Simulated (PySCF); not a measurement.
# Run report: C4H2F4S, NMR shielding calculation

The run: NMR shielding calculation of C4H2F4S. Method and program: GIAO LDA/cc-pVDZ NMR shielding, non-relativistic, IEF-PCM tetrahydrofuran (PySCF 2.14.0).

The geometry comes from this level: GFN2-xTB. It belongs to a series of runs on one base structure; here: solvent tetrahydrofuran; LDA/cc-pVDZ; aux def2-qzvpp-jkfit. Figures and captions count atoms from 1; the log counts them from 0 in places.

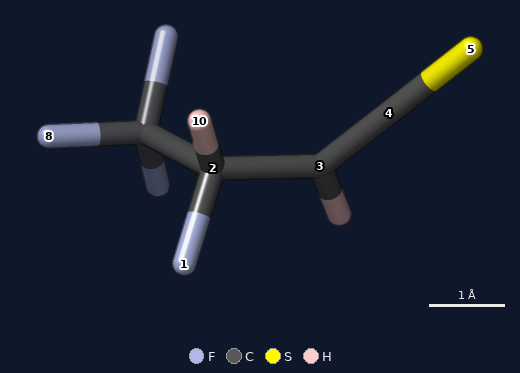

The input geometry (stick view, seen at a tilt; atoms are numbered from 1 in the order of the input). Bond lengths as drawn: C–C 1.30 to 1.54 Å, C–F 1.33 to 1.37 Å, C–H 1.08 to 1.10 Å and C–S 1.55 Å.

**Input file**
```
{"job": {"kind": "nmr", "xc": "LDA", "basis": "cc-pVDZ", "solvent": "tetrahydrofuran", "pop": false, "scf": {"aux": "def2-qzvpp-jkfit"}}, "charge": 0, "multiplicity": 1}
F     -0.513815    -0.814373     1.676493
C     -0.168996     0.028109     0.647317
C      0.984453    -0.524409    -0.132572
C      2.118499     0.097972    -0.291648
S      3.460767     0.834827    -0.513091
C     -1.403402     0.175269    -0.261706
F     -1.744659    -0.971128    -0.851579
F     -2.471649     0.618530     0.402699
F     -1.150569     1.060914    -1.236285
H      0.055179     1.007817     1.086397
H      0.839617    -1.510859    -0.551987
```

The first line tells a small driver script what to run in PySCF; the rest is the geometry in Å.

Run as:
```bash
OMP_NUM_THREADS=1 python <driver script> task.json out
```

**Output**
```
final grid: 113744 points
cycle   1  E = -945.7479626613  dE =  1.436e+00  |g| = 9.564e-01  |ddm| = 6.710e+00
cycle   2  E = -945.3170330872  dE =  4.309e-01  |g| = 1.888e+00  |ddm| = 3.615e+00
cycle   3  E = -945.9013131871  dE = -5.843e-01  |g| = 1.035e-01  |ddm| = 2.450e+00
cycle   4  E = -945.9031522635  dE = -1.839e-03  |g| = 6.568e-02  |ddm| = 3.255e-01
cycle   5  E = -945.9038633741  dE = -7.111e-04  |g| = 3.044e-02  |ddm| = 1.274e-01
cycle   6  E = -945.9040786351  dE = -2.153e-04  |g| = 1.146e-02  |ddm| = 5.467e-02
cycle   7  E = -945.9041109909  dE = -3.236e-05  |g| = 2.476e-03  |ddm| = 1.940e-02
cycle   8  E = -945.9041121421  dE = -1.151e-06  |g| = 1.157e-03  |ddm| = 6.150e-03
cycle   9  E = -945.9041125433  dE = -4.012e-07  |g| = 1.664e-04  |ddm| = 2.043e-03
cycle  10  E = -945.9041125476  dE = -4.345e-09  |g| = 7.545e-05  |ddm| = 3.279e-04
cycle  11  E = -945.9041125484  dE = -8.095e-10  |g| = 3.491e-05  |ddm| = 1.380e-04
cycle  12  E = -945.9041125486  dE = -2.115e-10  |g| = 1.306e-05  |ddm| = 5.659e-05
converged SCF energy = -945.9041125486

GIAO shielding tensors (ppm)
atom      isotropic    diamagn.    paramagn.     s11        s22        s33       span
  0 F      386.898     468.587     -81.690    355.793    360.498    444.403     88.609
  1 C      100.997     249.652    -148.655     62.510     92.948    147.534     85.025
  2 C      136.261     266.815    -130.555     54.208    154.835    199.739    145.531
  3 C      -38.695     249.812    -288.507   -150.830    -36.324     71.068    221.898
  4 S      255.718    1061.919    -806.200     17.318    128.763    621.075    603.756
  5 C       60.829     251.717    -190.887     55.552     58.889     68.047     12.495
  6 F      280.574     472.890    -192.316    211.848    289.351    340.523    128.675
  7 F      268.224     469.156    -200.932    195.659    276.338    332.675    137.015
  8 F      259.566     474.515    -214.949    191.961    262.222    324.514    132.553
  9 H       25.174      31.105      -5.930     23.637     25.009     26.877      3.240
 10 H       26.139      30.341      -4.201     23.490     25.094     29.834      6.344
```

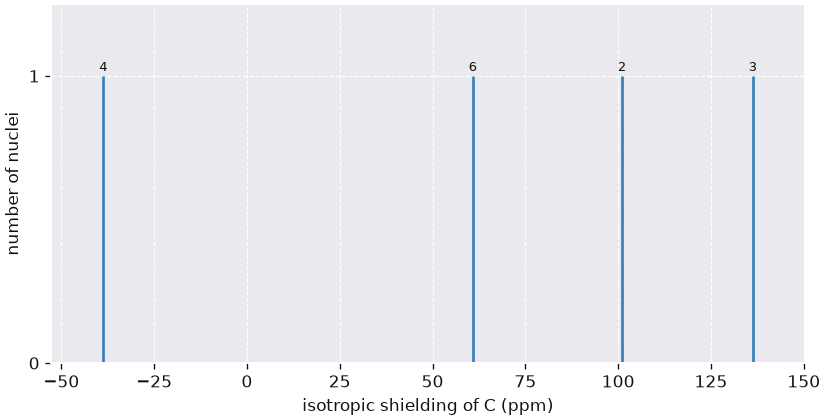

Isotropic shieldings of the carbon nuclei in this fixed geometry, labelled by atom number; shielding grows to the right, so chemical shift grows to the left. The least shielded is C4 (−38.7 ppm), the most shielded C3 (136.3 ppm).

**Results in brief**

- outcome: converged
- total energy: −945.904113 hartree
- HOMO: −5.88 eV
- LUMO: −3.40 eV
- dipole moment: 1.66 D
- isotropic shielding, F: 259.6 to 386.9 ppm
- isotropic shielding, C: −38.7 to 136.3 ppm
- isotropic shielding, S: 255.7 ppm
- isotropic shielding, H: 25.2 to 26.1 ppm
- hardware: 1 CPU thread, shared host
- wall time: 6.4 s
- peak memory: 0.71 GiB

**Remarks**

Settings chosen away from the usual ones: solvent tetrahydrofuran; LDA/cc-pVDZ; aux def2-qzvpp-jkfit.

Hardware used: one thread of Intel Xeon 6975P-C. The machine was shared with other jobs.
